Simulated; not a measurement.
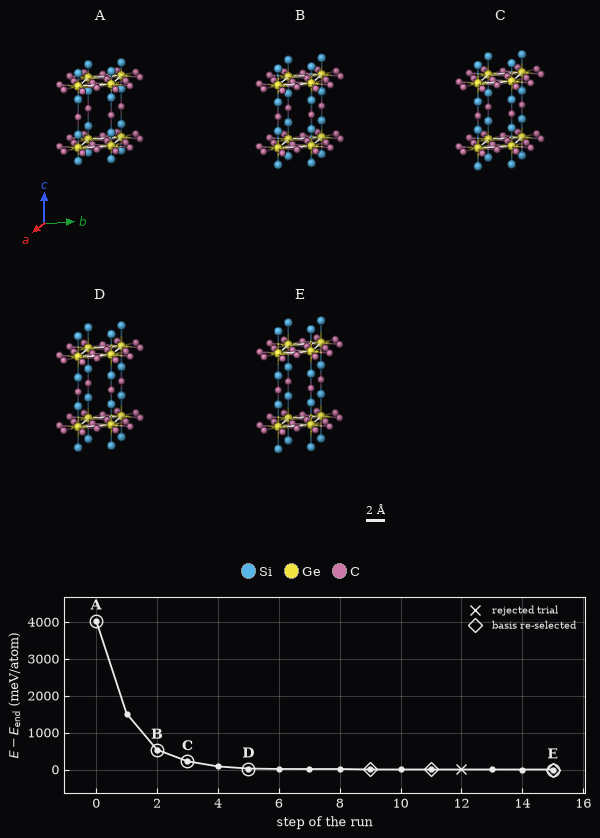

Frames of a relaxation of a crystal of Si₂GeC₃ (a generated structure, set up in P6/mmm) (coarse preliminary run), marked on the history of the run. A ball-and-stick model of the cell of the calculation, seen slightly off an axis.

These are results of an electronic-structure code, DFT PBE, scalar-relativistic, plane waves, PAW, not measurements.

Input
```yaml
crystal:
  lattice:
    - [3.80146974, 0.0, 0.0]
    - [-1.90073487, 3.29216937, 0.0]
    - [0.0, 0.0, 7.17987265]
  atoms:
    - { symbol: Si, position: [0.0, 0.0, 0.2139271] }
    - { symbol: Si, position: [0.0, 0.0, 0.7860729] }
    - { symbol: Ge, position: [0.0, 0.0, 0.0] }
    - { symbol: C, position: [0.0, 0.0, 0.5] }
    - { symbol: C, position: [0.33333333, 0.66666667, 0.0] }
    - { symbol: C, position: [0.66666667, 0.33333333, 0.0] }
basis:
  ecutwfc: 420
kpoints:
  mp_grid: { grid: [6, 6, 4] }
hamiltonian:
  xc: pbe
scf:
  occupations: { method: gaussian, width: 0.1 }
  lower_state_search: "off"
output:
  forces: true
  stress: true
  eigenvalues: true
relax:
  adjacent_minimum: "off"
  f_tol: 0.04
  max_steps: 70
  cell: { stress_tol: 0.4 }
```

Launched with:
```bash
dft run input.yaml --threads 1 --pin off --max-ram 2560MiB --backend cpu --events-out ev --progress --plain --runs-dir out
```

> Describe the path.

The largest moves relative to the cell, 0.76 Å, are those of Si1 and Si2. Si1 goes along +c. C and Ge stay in place. The volume changes by +17.0 %, with a = b 3.801 → 3.768 Å (−0.9 %), c 7.180 → 8.551 Å (+19.1 %). Some distances before and after: Si1–Si2 3.072 → 5.173 Å, Si1–Ge3 1.536 → 2.586 Å, Si1–C4 2.054 → 1.689 Å, Ge3–C5 2.195 → 2.175 Å. The space group stays P6/mmm (No. 191). The energy falls by 4037 meV per atom in 11 accepted moves (15 points after the start). Largest force component: 48 eV/Å at the start, 0.00095 eV/Å at the end. Pressure: 76.27 GPa at the start and 0.02 GPa at the end. The line search rejected the trial step at point 12 of the run. The SCF was repeated 3 times at an unchanged geometry on a basis and grid sized afresh for the cell, which shifted the energy by 11.9 meV per atom at most. Cost: 51 s on 1 thread of Arm Neoverse V1 (shared host), peak memory 0.38 GiB. From step 0 to 2: Si atoms move most (0.40 Å), volume +3.6 %, energy −3502 meV per atom. From step 2 to 3: Si atoms move most (0.10 Å), volume +5.3 %, energy −312 meV per atom. From step 3 to 5: Si atoms move most (0.11 Å), volume +5.1 %, energy −198 meV per atom. From step 5 to 15: Si atoms move most (0.06 Å), volume +2.1 %, energy −25.4 meV per atom.
